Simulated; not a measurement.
A series of calculations on CH5B and related structures

## 1. Relaxation

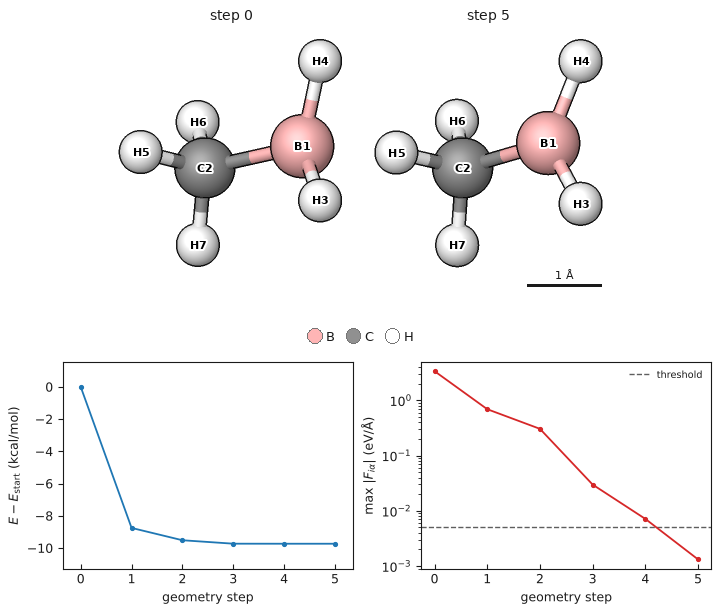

First and last geometry of a relaxation of CH5B, with the history of the run. A ball-and-stick model, seen from a free direction.

Theory: RKS PBE0-D4/def2-TZVP. Settings: force threshold 0.005 eV/Å; at most 200 steps.

Question: Read the history and describe the run.

Answer: It converged. The energy falls by 9.73 kcal/mol in 5 geometry steps. The largest force component goes from 3.4 to 0.0013 eV/Å. The atom that moves furthest after the best rigid fit is B1 (0.20 Å). Largest moves by element: B 0.20 Å, H 0.09 Å, C 0.01 Å. Among the contacts that change: B1–C2 1.595 → 1.548 Å, B1–H3 1.213 → 1.199 Å, C2–H5 1.095 → 1.105 Å, C2–H6 1.096 → 1.091 Å. Bond angles that change, for instance: H3–B1–H4 111.9° → 118.1°, B1–C2–H5 108.9° → 103.3°, C2–B1–H3 117.3° → 120.9°.

```
step  E − E(0), kcal/mol  largest force component, eV/Å
   0                0.00                         3.3590
   1               -8.75                         0.6889
   2               -9.52                         0.3040
   3               -9.73                         0.0298
   4               -9.73                         0.0071
   5               -9.73                         0.0013
```

## 2. Relaxation

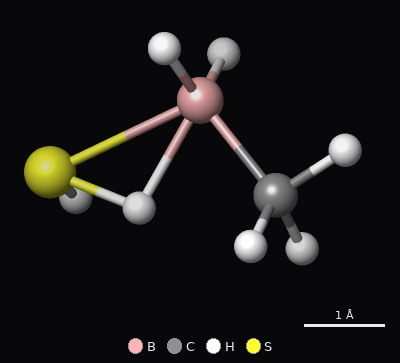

CH₇BS (started from a transition state, displaced along its imaginary mode), before the relaxation. The picture is a ball-and-stick view, seen at a tilt.

The calculation used RKS PBE0-D4/def2-TZVP.

Input file:
```yaml
crystal:
  periodic: [false, false, false]
  atoms:
    - {symbol: B, position_ang: [-0.701484, 0.031013, -0.334364]}
    - {symbol: C, position_ang: [0.818447, 0.203680, -0.724923]}
    - {symbol: H, position_ang: [-1.190915, -1.050659, -0.565082]}
    - {symbol: H, position_ang: [-1.390064, 1.015995, -0.496277]}
    - {symbol: H, position_ang: [0.161387, 0.201995, 0.951633]}
    - {symbol: S, position_ang: [-0.774291, 0.073544, 1.827576]}
    - {symbol: H, position_ang: [0.728245, 0.257861, -1.814435]}
    - {symbol: H, position_ang: [1.336702, 1.122482, -0.402947]}
    - {symbol: H, position_ang: [1.486481, -0.636814, -0.485786]}
    - {symbol: H, position_ang: [-0.474406, -1.219097, 2.044606]}
basis:
  gaussian: {orbitals: def2-TZVP}
hamiltonian: {xc: pbe0, dispersion: d4}
relax: {f_tol: 0.005, max_steps: 200}
```

### Predict the outcome.

Over 12 accepted moves (14 points after the start) the energy falls by 20.8 kcal/mol. Largest force component: 2.3 eV/Å at the start, 0.0035 eV/Å at the end. The line search rejected the trial steps at points 7, 12 of the run, counted from 0. The largest move after the best rigid fit is that of H5, 1.25 Å. Largest moves by element: H 1.25 Å, S 0.37 Å, C 0.15 Å, B 0.09 Å. Among the contacts that change: B1–H5 1.558 → 2.655 Å, B1–S6 2.164 → 2.005 Å, H5–S6 1.288 → 1.347 Å, B1–C2 1.579 → 1.595 Å. Among the angles between lasting bonds that change: B1–S6–H5 45.4° → 103.0°, B1–C2–H7 99.9° → 108.9°, H3–B1–H4 118.1° → 111.9°. Among other motions, torsion angles change about B1–S6 by about 40°. The run took about 70 core-seconds on a shared host.

The structure at the end:

```xyz
10

B    -0.7256    0.0173   -0.4151
C     0.8097    0.1019   -0.8402
H    -1.3364   -0.9812   -0.7326
H    -1.3961    1.0189   -0.5497
H    -0.0541    0.7842    2.0360
S    -0.8850   -0.1706    1.5747
H     0.8708    0.1998   -1.9295
H     1.3322    0.9697   -0.4222
H     1.3865   -0.7920   -0.5776
H    -0.0019   -1.1481    1.8562
```

The end point in the same view:

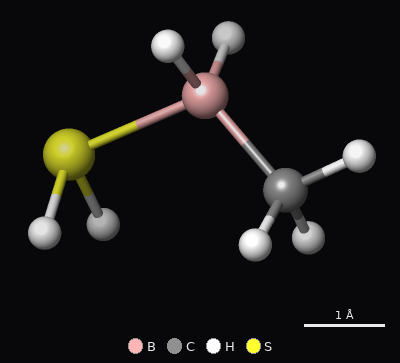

## 3. Reaction

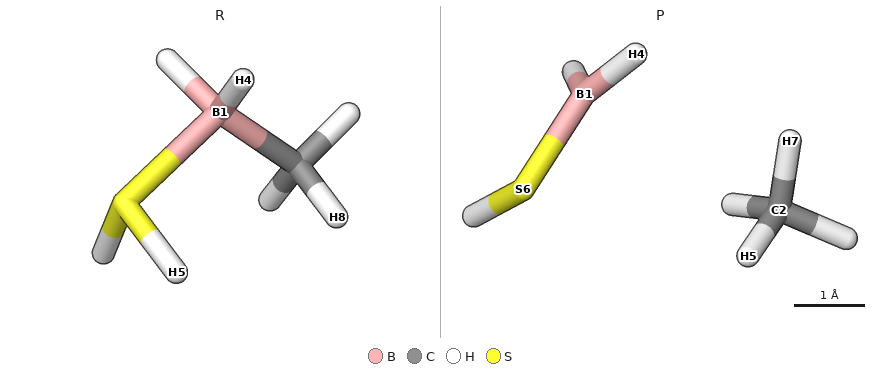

Reactant (R) and product (P) of one elementary step of CH$_{7}$BS. A stick model, seen at a tilt.

Stationary points at PBE0-D4/def2-TZVP, single-point energies with CCSD(T)/CBS, B97M-V, r2SCAN-D4, BHLYP-D4, BLYP-D4, B2PLYP (def2-TZVPP where no basis is named). The energies are electronic, without zero-point or thermal terms, and both ends are the minima reached downhill from the saddle, with any fragments still in contact. CCSD(T)/CBS stands for a frozen-core estimate: MP2 correlation extrapolated from def2-TZVPP and def2-QZVPP, CCSD(T) minus MP2 from the smaller set.

R:
```xyz
10

B    -0.7267    0.0151   -0.4134
C     0.8078    0.0919   -0.8431
H    -1.3406   -0.9849   -0.7198
H    -1.3950    1.0170   -0.5559
H    -0.0470    0.8037    2.0285
S    -0.8814   -0.1534    1.5785
H     0.8664    0.1793   -1.9336
H     1.3334    0.9624   -0.4348
H     1.3831   -0.8008   -0.5735
H     0.0000   -1.1303    1.8671
```

P:
```xyz
10

B    -1.6874   -0.3203    0.2068
C     1.5726    0.5146   -0.7402
H    -1.4312   -1.3433   -0.3446
H    -2.0566    0.6510   -0.3765
H     1.4223    0.9017    0.2671
S    -1.5533   -0.1592    1.9599
H     0.7589    0.8495   -1.3837
H     2.5197    0.8819   -1.1350
H     1.5894   -0.5748   -0.7123
H    -1.1342   -1.4011    2.2587
```

What is the transition state like, and how high is the barrier?

Counted by bonded pieces, R holds CH₇BS and P holds BH₃S + CH₄. From R over the saddle to P, a bond forms: C2–H5 (3.08 → 1.46 → 1.09 Å). Bonds break: B1–C2 (1.60 → 1.73 → 3.50 Å), H5–S6 (1.35 → 1.62 → 3.58 Å). The saddle has one imaginary mode, 947i cm⁻¹. With CCSD(T)/CBS the barrier is 24.6 kcal/mol from R and 40.6 kcal/mol from P, and P lies 16.0 kcal/mol below R.

```tsv
level	barrier from R (kcal/mol)	barrier from P (kcal/mol)	P less R (kcal/mol)
CCSD(T)/CBS	24.6	40.6	−16.0
B97M-V	22.8	39.7	−16.9
r2SCAN-D4	20.8	34.8	−14.0
BHLYP-D4	28.2	45.9	−17.7
BLYP-D4	22.6	39.2	−16.6
B2PLYP	24.6	42.2	−17.6
```

Against CCSD(T)/CBS, B2PLYP comes closest on the barrier from R (+0.1 kcal/mol) and r2SCAN-D4 misses most (−3.8 kcal/mol).

Saddle geometry:

```xyz
10

B    -0.7965    0.0200   -0.2029
C     0.8651    0.2122   -0.6605
H    -1.1721   -1.0500   -0.5731
H    -1.3796    1.0197   -0.5015
H     0.2590    0.2030    0.6680
S    -0.8558    0.0582    1.8330
H     0.6571    0.2530   -1.7318
H     1.3831    1.1388   -0.3996
H     1.5204   -0.6407   -0.4758
H    -0.4807   -1.2141    2.0442
```

The saddle point in the same view, with dashed sticks for the bonds that form or break:

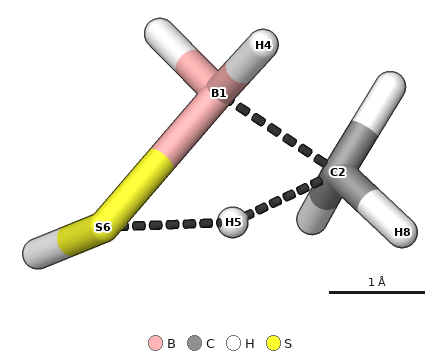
